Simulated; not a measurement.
# Dielectric screening across eight layers of KF(001)

Eight layers of KF(001) in a weak electric field along the normal (PBE in the unnamed code), with the atoms held in place. The curve is the change of the local field over that of the applied one, averaged over planes and then over 2.7 Å along z; ticks mark the 8 atomic layers.

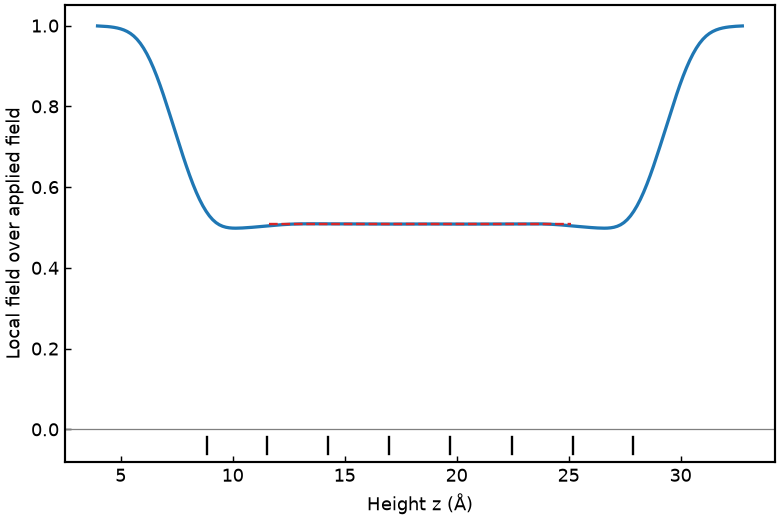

At the edges of the plot the field comes close to the applied one. In the middle it averages 0.51 of the applied field (dashed), whose inverse, about 2.0, is a rough figure for the permittivity of the interior across the layers, from the electrons alone since the atoms are held.

Unless a measurement is named, the values are calculated.

Measured cost of this study's runs, whether or not they are used above (unnamed code, SCF, PBE, KF, 16 atoms, k-mesh 8×8×1, cutoff 420 eV): 2 runs, 29 to 30 s each, on 4 threads of Arm Neoverse V1, shared host.
